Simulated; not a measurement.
# CH3AlOS: what the fields show

Input file:

```
crystal:
  periodic: [false, false, false]
  atoms:
    - {symbol: O, position_ang: [-1.751473, 0.543627, 0.267061]}
    - {symbol: Al, position_ang: [-0.085057, 0.812871, 0.344903]}
    - {symbol: C, position_ang: [1.056635, -0.661564, -0.305935]}
    - {symbol: S, position_ang: [0.303304, -1.986696, -0.853895]}
    - {symbol: H, position_ang: [-2.057395, -0.296032, -0.082931]}
    - {symbol: H, position_ang: [0.444486, 2.182533, 0.914542]}
    - {symbol: H, position_ang: [2.150701, -0.662739, -0.329346]}
basis:
  gaussian: {orbitals: def2-TZVPP}
hamiltonian: {xc: pbe0, dispersion: d4}
output: {orbitals: {seedname: orbitals}}
```

Launched as:

```sh
dft run in.yaml --threads 2 --pin off --events-out ev --progress --plain --max-ram 4352MiB
```

Geometry: PBE0-D4/def2-TZVP.

All numbers below come from RKS PBE0-D4/def2-TZVPP.

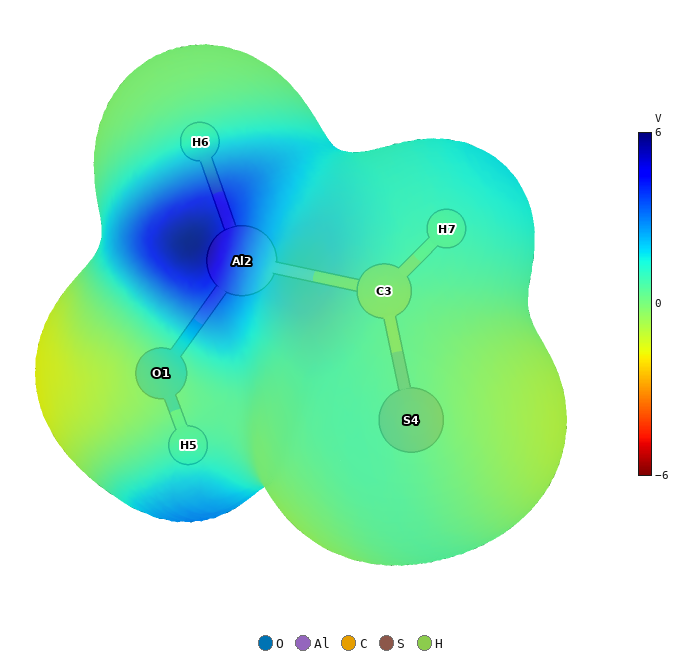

Figure 1. The electrostatic potential painted on the density surface at 0.004 e/bohr³, seen at a tilt; the colour scale runs from red (negative) to blue (positive).

Where is the surface potential most negative and most positive?

Answer. The most negative region (about −1.7 V) lies over O1, the most positive (about +5.7 V) over Al2. O1 is a likely acceptor of a hydrogen bond.

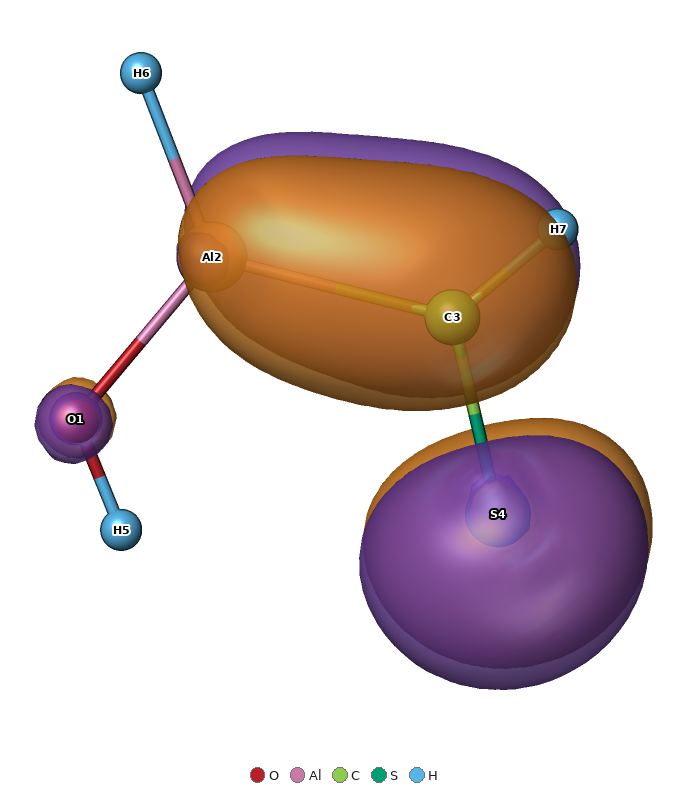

Figure 2. One frontier orbital at ±0.1 Å⁻³ᐟ² (orange and purple are the two phases), seen across its widest extent.

Which orbital is it: HOMO or LUMO?

Answer. The LUMO, at −3.09 eV. By Hirshfeld shares it lies mainly on S4 (about 45 %), C3 (about 35 %) and Al2 (about 20 %); it changes sign across the molecular plane (π type); π-bonding across Al2–C3; π-antibonding (a node) across C3–S4.

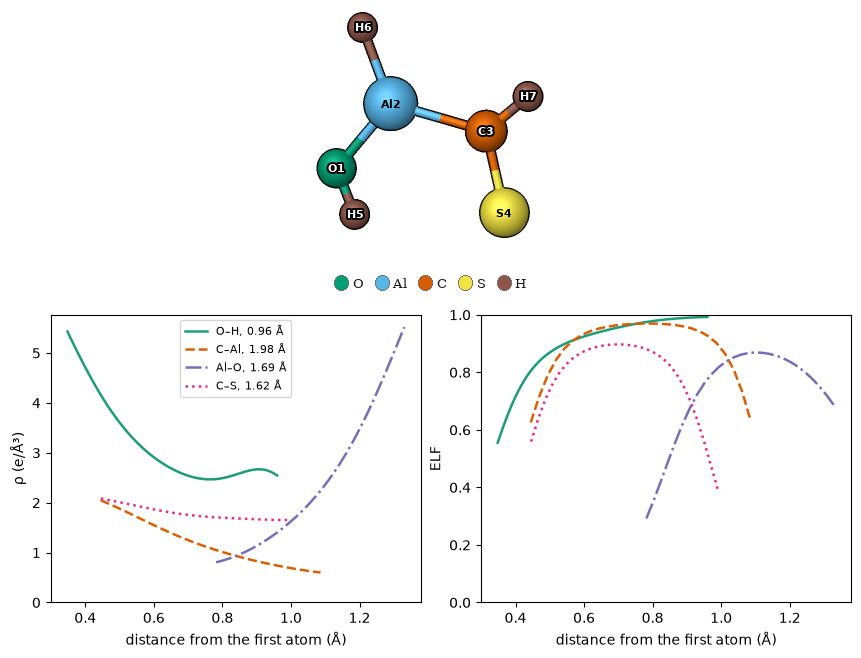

Figure 3. Electron density and ELF along straight lines between neighbouring atoms. The curves leave out the atomic cores. The structure is drawn too.

Compare the contacts.

Answer. O–H (0.96 Å): ρ at the midpoint is about 3.8 e/Å³; the ELF climbs to about 1 towards the hydrogen, as it does in any bond to H (a covalent bond by its length).
C–Al (1.98 Å): ρ is about 0.7 e/Å³ halfway; the ELF peaks at about 0.95 between the atoms: a polar covalent bond.
Al–O (1.69 Å): ρ is about 0.95 e/Å³ halfway; the ELF peaks at about 0.85 in the valence shell of O, 0.6 Å from its nucleus, and is about 0.50 at the midpoint.
C–S (1.62 Å): ρ is about 1.7 e/Å³ halfway; the ELF peaks at about 0.90 between the atoms (localised, covalent bonding).

Cost: the PBE0-D4/def2-TZVPP single point behind this (7 atoms in its input) took 2.9 s of wall time on 2 threads of Arm Neoverse V1. The host was shared with other jobs. The program was a development build.
